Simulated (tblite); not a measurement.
**C2H4ClF: molecular dynamics**

- system: C2H4ClF (Ethane, 1-chloro-2-fluoro-)
- method: GFN2-xTB Langevin dynamics, gas phase (tblite 0.8.0)

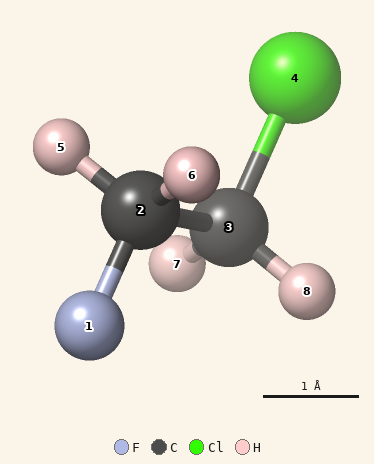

*The structure as given in the input (ball-and-stick view, seen at a tilt; atoms are numbered from 1 in the order of the input).*

Bond lengths as drawn: C–C 1.52 Å, C–Cl 1.78 Å, C–F 1.37 Å and C–H 1.09 Å.

The input:
```
{"job": {"dt": 1.5, "steps": 8000, "equilibration": 400, "friction": 0.005, "h_mass": 4.0, "temperature": 500, "xc": "GFN2-xTB", "basis": "xTB", "kind": "md"}, "charge": 0, "multiplicity": 1}
F     -1.575141    -0.886379    -0.078967
C     -0.744978     0.202320     0.001723
C      0.700071    -0.270328    -0.031862
Cl     1.777243     1.139807     0.071556
H     -0.975185     0.848563    -0.851029
H     -0.976802     0.716758     0.939475
H      0.916137    -0.791455    -0.964791
H      0.914883    -0.921637     0.815636
```

The first line tells a small driver script what to run in tblite; the rest is the geometry in Å.

Hardware: 1 CPU thread, shared host.

Run as:
```bash
OMP_NUM_THREADS=1 python <driver script> task.json out
```

Output:
```
t/fs     T/K   E - E0/eV
     0.0    416.5    -0.0000
   525.0    657.8     0.3917
  1050.0    370.6     0.3301
  1575.0    409.3     0.2956
  2100.0    433.0     0.3987
  2625.0    374.5     0.4264
  3150.0    455.5     0.4713
  3675.0    850.0     0.5910
  4200.0    437.8     0.4233
  4725.0    395.6     0.3935
  5250.0    745.7     0.3800
  5775.0    476.3     0.6203
  6300.0    270.5     0.2411
  6825.0    489.3     0.2947
  7350.0    678.1     0.3148
  7875.0    351.0     0.4056
  8400.0    520.2     0.4663
  8925.0    359.5     0.6195
  9450.0    418.1     0.3913
  9975.0    509.8     0.3131
 10500.0    345.5     0.2385
 11025.0    437.1     0.3616
 11550.0    555.7     0.3794
 12075.0    544.2     0.4309
 12600.0    615.0     0.4593
```

Trajectory as extended XYZ (Å, eV, eV/Å), 25 frames, from step=0 to step=8400:
```
8
Properties=species:S:1:pos:R:3:forces:R:3 step=0 time_fs=0.0 energy=-424.42907 temperature=416.5
F    -1.5751   -0.8864   -0.0790    0.0000   0.0020  -0.0010
C    -0.7450    0.2023    0.0017   -0.0020  -0.0010   0.0000
C     0.7001   -0.2703   -0.0319    0.0010   0.0020  -0.0010
Cl    1.7772    1.1398    0.0716   -0.0010  -0.0020   0.0010
H    -0.9752    0.8486   -0.8510    0.0000  -0.0010   0.0010
H    -0.9768    0.7168    0.9395    0.0000   0.0000  -0.0010
H     0.9161   -0.7915   -0.9648    0.0000   0.0000  -0.0010
H     0.9149   -0.9216    0.8156    0.0010   0.0010   0.0010
8
Properties=species:S:1:pos:R:3:forces:R:3 step=350 time_fs=525.0 energy=-424.03741 temperature=657.8
F    -1.6199   -0.5236   -1.0150    1.5370   0.0310  -0.0430
C    -0.2431   -0.1061   -1.0651   -2.0160   0.3920  -1.2420
C     0.6877   -1.1259   -0.4077   -1.3340   0.6010  -0.9420
Cl    1.9395   -0.2392    0.3966    0.6700  -0.0140   0.4480
H    -0.0349    0.0464   -2.1431   -0.0010  -0.5920   0.1700
H    -0.3351    0.9358   -0.7437    0.5340  -0.2680   1.0030
H     1.0410   -1.7661   -1.1997    0.7290  -0.1700  -0.2260
H     0.1020   -1.7721    0.2235   -0.1200   0.0200   0.8330
8
Properties=species:S:1:pos:R:3:forces:R:3 step=700 time_fs=1050.0 energy=-424.09899 temperature=370.6
F    -2.9513    0.6458   -0.9694   -0.4300   0.2190  -0.7480
C    -1.9504    0.2432   -0.1594   -1.3160   0.6540   2.4560
C    -2.2017   -1.1934    0.2493   -0.5360   0.7290   1.0130
Cl   -0.7353   -1.8874    0.8892    0.2330  -0.4070   0.0440
H    -1.0206    0.5107   -0.5675    1.2430  -0.1920  -0.9120
H    -2.0719    0.8411    0.7677    0.1740   0.2180  -0.1810
H    -2.6193   -1.6450   -0.5889   -0.0350  -1.5300  -1.7570
H    -3.0299   -1.2796    0.9872    0.6670   0.3100   0.0840
8
Properties=species:S:1:pos:R:3:forces:R:3 step=1050 time_fs=1575.0 energy=-424.13348 temperature=409.3
F    -2.0142    1.1449    0.1311    0.0140  -0.3020  -0.1180
C    -1.1679    0.1728    0.6465    1.2180   1.7660  -0.2570
C    -0.9926   -0.9271   -0.3750   -1.1150  -0.4740   2.5070
Cl    0.1126   -2.1582    0.2315    0.1300  -0.1220  -0.0090
H    -0.1743    0.7528    0.7565   -1.2730  -0.9770   0.5170
H    -1.6771   -0.1699    1.5379    0.4360  -0.0180   0.4830
H    -0.6630   -0.5048   -1.2353    1.1850   0.9050  -2.7030
H    -1.9762   -1.3304   -0.4861   -0.5950  -0.7790  -0.4200
8
Properties=species:S:1:pos:R:3:forces:R:3 step=1400 time_fs=2100.0 energy=-424.03037 temperature=433.0
F    -0.3359    0.9775   -2.3817   -0.0490   0.9400  -1.2990
C    -0.1668    0.0211   -1.4702   -0.3010   1.3520   3.3600
C     0.9798   -0.8671   -1.8273   -0.2570  -1.4020  -0.9690
Cl    1.5429   -1.7837   -0.3321   -0.4390   0.4350  -1.1900
H     0.0959    0.5909   -0.4885   -0.1840  -0.6230  -1.1050
H    -1.1914   -0.3560   -1.2638    0.6960  -0.6870  -0.3590
H     1.8463   -0.2754   -2.2035   -0.6650  -0.4540   0.2970
H     0.5560   -1.5500   -2.6588    1.1980   0.4390   1.2640
8
Properties=species:S:1:pos:R:3:forces:R:3 step=1750 time_fs=2625.0 energy=-424.00268 temperature=374.5
F    -0.6328    1.2840   -1.6210   -0.4200   0.0930  -0.4680
C    -0.2225    0.1926   -2.3427    0.4250   2.0940  -2.1270
C     1.0994   -0.1648   -1.8605    2.6970   1.1410   1.2560
Cl    1.1039   -0.3428   -0.0327    0.0070  -0.0680  -0.6790
H    -0.9187   -0.5698   -2.2408   -1.5290  -1.2940   0.1740
H    -0.0891    0.5087   -3.4731   -0.6030  -0.3650   1.7320
H     1.8145    0.6857   -2.0895   -0.6140  -0.7400   0.4600
H     1.5418   -1.0456   -2.2551    0.0360  -0.8620  -0.3480
8
Properties=species:S:1:pos:R:3:forces:R:3 step=2100 time_fs=3150.0 energy=-423.95777 temperature=455.5
F    -0.1592    1.0434   -1.0409   -0.4110   1.4980   0.1100
C     0.2651   -0.2233   -0.9488   -1.9700  -0.2900   1.7600
C     1.6004   -0.3644   -1.4448    2.3170   1.3620  -1.6560
Cl    2.8341    0.9030   -0.7548   -1.0460  -1.2270  -0.2720
H     0.1536   -0.5423    0.0854   -0.0350   0.0950   0.5290
H    -0.4762   -0.7575   -1.5277   -0.1000  -0.7730  -0.4810
H     1.5061   -0.0502   -2.4940    0.7480  -0.3190  -0.0220
H     1.9757   -1.3556   -1.3150    0.4980  -0.3460   0.0330
8
Properties=species:S:1:pos:R:3:forces:R:3 step=2450 time_fs=3675.0 energy=-423.83810 temperature=850.0
F     1.7950   -1.6939   -0.1591   -0.0230  -0.7980   0.3390
C     1.9172   -0.4171    0.2704    1.1820   0.6810  -0.3580
C     3.1314    0.1342   -0.5827   -5.5180   1.9620  -0.4490
Cl    3.6619    1.7596   -0.2066   -0.1410   0.4190   0.1780
H     0.9739    0.0349    0.0661   -0.7130   0.8160  -0.6480
H     2.0146   -0.3237    1.3320    0.6320  -0.5400   0.8590
H     2.5550    0.1251   -1.5443    1.4970   0.1310   0.0030
H     3.9216   -0.4532   -0.4789    3.0840  -2.6710   0.0760
8
Properties=species:S:1:pos:R:3:forces:R:3 step=2800 time_fs=4200.0 energy=-424.00578 temperature=437.8
F     2.6773   -0.9103   -1.4430    0.0560  -1.6010  -0.9030
C     2.6188    0.3628   -1.1515    0.9100   2.8300   2.4130
C     3.8472    0.7178   -0.1977   -2.2400   0.7370  -1.5750
Cl    4.0379    2.4268    0.0634   -0.3860   1.1130   0.1850
H     2.6684    1.0776   -1.9807   -0.0970  -0.6270  -0.3830
H     1.7240    0.5611   -0.5486   -0.2620  -0.0950  -0.2470
H     4.7164    0.4929   -0.6811    2.3250  -1.2420  -1.3320
H     3.7784    0.2682    0.7281   -0.3060  -1.1160   1.8410
8
Properties=species:S:1:pos:R:3:forces:R:3 step=3150 time_fs=4725.0 energy=-424.03552 temperature=395.6
F     4.2299   -0.9016   -0.4724    0.0840   0.1700   0.0850
C     4.0116    0.4473   -0.6122   -1.1680  -0.0010  -1.6810
C     4.4280    1.1936    0.6105    0.7940   1.1130   0.7010
Cl    5.0538    2.8971    0.2130   -1.0090  -0.4420  -0.0380
H     4.5758    0.8030   -1.4841    0.2850  -0.2730   0.0150
H     2.9093    0.5385   -0.9536    1.2670   0.0460   0.9810
H     5.4075    0.9080    1.0277   -0.7980  -1.0090   0.0040
H     3.6094    1.2000    1.3454    0.5470   0.3960  -0.0670
8
Properties=species:S:1:pos:R:3:forces:R:3 step=3500 time_fs=5250.0 energy=-424.04911 temperature=745.7
F     4.0203   -1.2656    0.4138    0.9140   1.8520  -0.6290
C     4.3831    0.1396    0.2014   -0.1350  -1.7210   0.8640
C     4.7323    0.6861    1.5970    0.6900   0.6200  -0.3890
Cl    5.0226    2.4814    1.3030    0.1110  -0.7920   0.2510
H     5.2160    0.2602   -0.5374   -0.4590  -0.6130   0.7740
H     3.4925    0.5469   -0.2463   -0.4280   0.3750   0.0690
H     5.7220    0.2010    1.9385   -1.6450   0.8190  -0.1670
H     3.8913    0.6998    2.3431    0.9530  -0.5400  -0.7740
8
Properties=species:S:1:pos:R:3:forces:R:3 step=3850 time_fs=5775.0 energy=-423.80873 temperature=476.3
F     3.8819   -0.2834   -0.6567   -1.0660   0.4970   0.9320
C     4.1107    0.5243    0.4625    0.2970   0.4870  -0.0250
C     3.0421    0.9539    1.5509   -1.4090  -0.5440  -1.7990
Cl    3.7177    2.3352    2.3226    0.7180   0.7940   0.8420
H     4.7907   -0.0790    1.0343    0.9990  -0.0350   0.2180
H     4.5845    1.4482   -0.0140   -0.5480  -0.9500   0.9090
H     2.6652    0.2408    2.3325    0.9210   0.1660  -0.9080
H     2.1377    1.3687    1.0701    0.0890  -0.4150  -0.1690
8
Properties=species:S:1:pos:R:3:forces:R:3 step=4200 time_fs=6300.0 energy=-424.18801 temperature=270.5
F     3.3921    2.0627    0.0091   -0.7180  -0.0630  -0.6810
C     3.6738    2.2020    1.3330    1.6150   1.7240  -1.0440
C     4.5751    1.0698    1.6807    0.4750  -0.4090   0.7450
Cl    5.1675    1.4163    3.3625    0.1620  -0.2760  -0.6150
H     4.2800    3.1401    1.3640   -0.4930  -0.1360   0.2670
H     2.7667    2.3140    1.8889   -0.5150  -0.1880   0.3550
H     5.4150    0.9539    0.9258   -0.9150   0.0830   1.1120
H     3.9241    0.2121    1.7717    0.3880  -0.7350  -0.1400
8
Properties=species:S:1:pos:R:3:forces:R:3 step=4550 time_fs=6825.0 energy=-424.13433 temperature=489.3
F     4.3351    4.2740    0.8499   -0.4330   0.1030   0.7690
C     4.9808    3.4064    1.6938    0.7290  -1.2590  -0.9530
C     4.1065    2.3987    2.4557   -1.0860   0.5070  -1.8530
Cl    5.0529    0.9995    2.9558    0.0320  -0.1420  -0.2410
H     5.5325    2.7829    0.9841    0.5420  -0.0630  -0.1050
H     5.7007    3.9349    2.3216   -0.3290   0.2360   0.0730
H     3.2048    2.1259    1.7850    1.3730   0.0640   0.9730
H     3.7702    2.8506    3.3374   -0.8270   0.5530   1.3380
8
Properties=species:S:1:pos:R:3:forces:R:3 step=4900 time_fs=7350.0 energy=-424.11424 temperature=678.1
F     5.4028    3.2443    3.0961   -0.5230  -0.1440  -0.1050
C     4.2924    2.9559    3.8851    0.6660   0.3440  -0.2890
C     3.4354    1.8309    3.2468    2.3830   0.4600  -1.8940
Cl    4.2478    0.2426    3.4815   -0.0470   0.0210   0.2800
H     4.7754    2.6698    4.8336   -0.5390  -0.2860  -0.0240
H     3.8123    3.9574    4.0386   -0.1860  -0.9150  -0.3220
H     3.4037    1.8690    2.0948   -0.1220   0.5600   1.6770
H     2.4945    1.7782    3.6777   -1.6310  -0.0390   0.6770
8
Properties=species:S:1:pos:R:3:forces:R:3 step=5250 time_fs=7875.0 energy=-424.02347 temperature=351.0
F     4.7787    1.9981    3.2200    0.2410   0.1440  -0.0250
C     4.0589    1.5956    4.3023    1.2030   0.4690   1.8990
C     2.8317    0.8859    3.8242   -0.6280  -0.4910   2.6130
Cl    3.2535   -0.6385    3.1425    0.2370  -1.5670  -0.1780
H     4.7925    0.9721    4.9806   -1.3620   0.7790  -1.2080
H     3.7848    2.5288    4.8891    0.2330  -0.7830  -0.5790
H     2.4040    1.3735    3.0290   -1.0160   1.6930  -1.7760
H     2.0347    0.8092    4.6397    1.0930  -0.2440  -0.7460
8
Properties=species:S:1:pos:R:3:forces:R:3 step=5600 time_fs=8400.0 energy=-423.96273 temperature=520.2
F     5.6558    0.3312    2.7877   -0.7060   0.5200  -1.0890
C     5.2027   -0.4961    3.7451    0.6990  -2.7910   0.1810
C     3.8246   -0.2090    4.3285    0.0340   0.5940  -1.9720
Cl    2.5273   -0.2886    3.0043    0.6270  -0.1540   0.4370
H     5.2592   -1.6225    3.3610   -0.3430   2.0110   0.2050
H     6.0696   -0.4300    4.4111   -0.5260  -0.1520   1.1280
H     3.7363    0.8042    4.6456    0.1340   0.7510   0.4140
H     3.4826   -0.8817    5.0655    0.0820  -0.7790   0.6950
8
Properties=species:S:1:pos:R:3:forces:R:3 step=5950 time_fs=8925.0 energy=-423.80952 temperature=359.5
F     6.6528   -0.0586    2.2654    1.0780   0.3150   1.3660
C     6.0594   -1.1891    1.8706    0.0940  -0.3810  -2.6180
C     4.6004   -1.1730    2.2341    0.3350  -2.1310  -0.2700
Cl    3.7613    0.2552    1.9414   -1.0190   2.0340  -0.8630
H     6.2842   -1.1499    0.7697   -0.7650  -0.1710   0.2130
H     6.4456   -2.1844    2.1460    0.5820   0.7030   0.8680
H     4.5508   -1.2625    3.3129   -0.2130  -0.8290   0.2360
H     4.1695   -2.0007    1.6028   -0.0930   0.4620   1.0670
8
Properties=species:S:1:pos:R:3:forces:R:3 step=6300 time_fs=9450.0 energy=-424.03776 temperature=418.1
F     6.6306   -1.1681    3.8397   -0.2160  -0.8380   0.8200
C     5.9397   -2.2486    3.3353   -1.0780   0.1530  -0.0670
C     4.9690   -1.6155    2.3138    2.8910  -1.1860  -0.8880
Cl    6.1328   -0.7625    1.1638   -0.7550  -0.0240   0.1330
H     6.6768   -2.9043    2.8729    0.0240   0.0100  -0.1650
H     5.3468   -2.8667    4.0849    0.8140   1.1000  -0.2290
H     4.3388   -0.9200    2.7493   -1.0760   1.2490   0.6670
H     4.5036   -2.3551    1.7071   -0.6050  -0.4650  -0.2710
8
Properties=species:S:1:pos:R:3:forces:R:3 step=6650 time_fs=9975.0 energy=-424.11600 temperature=509.8
F     5.5266   -1.2673    3.5660    0.7500   0.0680  -0.4820
C     5.9462   -1.6140    2.2567   -3.2810  -0.4270   1.3980
C     6.5307   -0.4424    1.5617    0.6480  -0.1440   0.7730
Cl    6.8849   -0.9713   -0.0428    0.3570  -0.1530  -1.1950
H     6.6877   -2.3797    2.3791    0.0360  -0.6980  -0.0600
H     4.9131   -1.9547    1.8756    1.6620   0.0730  -0.2400
H     7.4669   -0.2899    2.1120    0.0060   0.7810  -0.3380
H     5.8769    0.4065    1.5146   -0.1780   0.5020   0.1440
8
Properties=species:S:1:pos:R:3:forces:R:3 step=7000 time_fs=10500.0 energy=-424.19058 temperature=345.5
F     6.0502   -1.6027    2.5408   -0.0640   0.1330  -0.0390
C     6.1994   -0.8852    1.3624    0.2440  -0.2020   0.7530
C     7.4248    0.0580    1.5836   -1.1550  -0.0970  -0.1430
Cl    7.5612    1.0037    0.0099    0.2510  -0.4970   1.2650
H     6.3225   -1.6984    0.6024    0.0770   1.0080   0.1930
H     5.2498   -0.3142    1.2527    0.6250  -0.3070  -0.2210
H     8.3099   -0.5293    1.8504    0.0040   0.1800  -0.6490
H     7.2267    0.7101    2.4810    0.0190  -0.2180  -1.1600
8
Properties=species:S:1:pos:R:3:forces:R:3 step=7350 time_fs=11025.0 energy=-424.06751 temperature=437.1
F     6.7617   -1.1991    2.2697   -0.6580  -1.2340   1.7320
C     7.2576   -0.9423    1.0817   -0.0960   1.4550  -2.0020
C     8.1338    0.2863    1.2359    1.8450  -0.1870   1.5980
Cl    8.3791    0.9974   -0.3448    0.4320   0.1600  -0.0930
H     7.8402   -1.7281    0.6079    0.0260  -0.5830   0.4640
H     6.4032   -0.7301    0.3978    0.2260   0.0270   0.2820
H     9.1133   -0.0331    1.8158   -1.2050   0.4650  -1.5700
H     7.7533    1.0444    1.9316   -0.5690  -0.1050  -0.4120
8
Properties=species:S:1:pos:R:3:forces:R:3 step=7700 time_fs=11550.0 energy=-424.04966 temperature=555.7
F     6.2190   -2.2002   -0.8130   -0.4950  -0.0780  -0.2170
C     6.5004   -0.9087   -1.2330   -0.4230  -1.6790  -2.6490
C     7.9873   -0.9514   -1.4290    0.9420   0.0220  -0.0290
Cl    8.5623    0.5847   -2.1828   -0.0360  -0.2580   0.5450
H     5.9869   -0.7391   -2.2551    0.3490  -0.2400   1.4840
H     6.1031   -0.3176   -0.4687   -0.3030   1.3700   0.9390
H     8.2753   -1.7253   -2.2224   -0.3700   0.6630   1.5030
H     8.3826   -1.1251   -0.3741    0.3340   0.2000  -1.5760
8
Properties=species:S:1:pos:R:3:forces:R:3 step=8050 time_fs=12075.0 energy=-423.99813 temperature=544.2
F     8.2440   -2.6590   -2.1844    0.2070   0.7750   0.3350
C     8.9047   -1.4354   -1.9538   -0.9800  -1.5420   0.0150
C     9.7134   -1.0844   -3.1488   -1.4850   2.6860  -0.7020
Cl    8.4437   -0.5152   -4.3989    0.7750   0.0280   0.2810
H     8.0877   -0.6836   -1.7036    1.1640  -0.8200  -0.1710
H     9.6323   -1.6561   -1.1819   -0.2150   0.1040   0.8000
H    10.2639   -1.7759   -3.7280    0.5130  -0.9130   0.1880
H    10.2831   -0.1980   -2.8084    0.0220  -0.3190  -0.7460
8
Properties=species:S:1:pos:R:3:forces:R:3 step=8400 time_fs=12600.0 energy=-423.96979 temperature=615.0
F     9.5169   -1.4304   -1.4884    0.4710  -0.3010  -1.4310
C     9.7978   -1.1140   -2.8515    0.6050   0.8270   1.1170
C     9.1771   -2.1043   -3.8564    1.6730   0.4070   1.0930
Cl    7.5887   -1.5734   -4.4177    0.2600  -0.1560  -0.1580
H     9.3870   -0.1232   -2.8997   -0.7210   0.6280  -0.4920
H    10.9112   -0.8754   -2.9132   -0.9960  -1.1670   0.0070
H     9.1401   -3.0219   -3.3086   -0.7680  -0.8070   0.4270
H     9.9330   -2.3337   -4.6147   -0.5240   0.5710  -0.5630
```

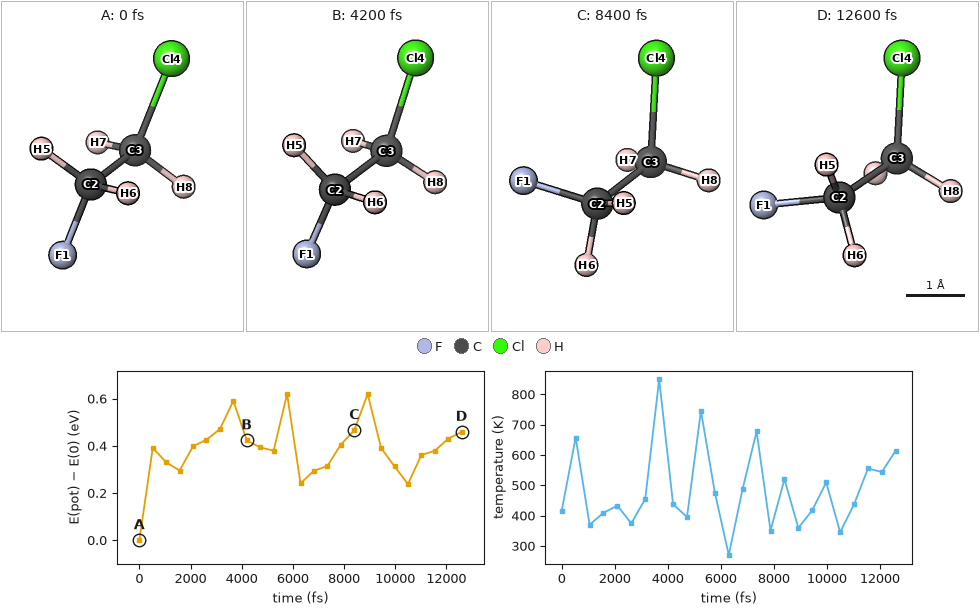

*Frames of the molecular dynamics (ball-and-stick, seen at a tilt) above the curves, on which the letters mark them.*

The trajectory kept here has 25 frames over 12600 fs. The temperature starts at 416 K, ranges from 270 to 850 K and averages 469 K over the second half. The potential energy ends 0.459 eV above its first value. After an unweighted best fit of the last frame on the first, the root-mean-square displacement is 0.71 Å.

Key numbers:

| quantity | value |
| --- | --- |
| outcome | finished |
| mean temperature over the second half | 469 K |
| trajectory | 25 frames kept, 12600 fs |
| wall time | 26 s |
| peak memory | 0.39 GiB |

Hardware: one thread of Intel Xeon at 2.6 GHz. The machine was shared with other jobs.
